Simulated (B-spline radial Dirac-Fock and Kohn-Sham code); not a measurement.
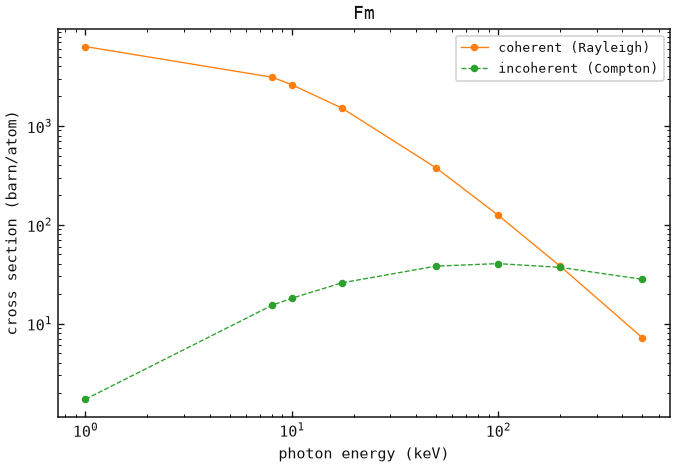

**Figure.** Coherent and incoherent photon scattering cross sections against photon energy, computed at the marked points and joined by straight lines. It refers to atomic Fm in the configuration [Rn] 5f11 7s2 7p1, which is not the ground configuration. Computed with a B-spline radial atomic code: Thomson × f² and Klein–Nishina × S on Dirac–Fock densities, without anomalous dispersion.

Coherent scattering falls from 6360 b at 1.00 keV to 7.15 b at 500 keV. Incoherent scattering is largest at 100 keV among the points computed (40.4 b), and it overtakes the coherent part between 200 keV and 500 keV.
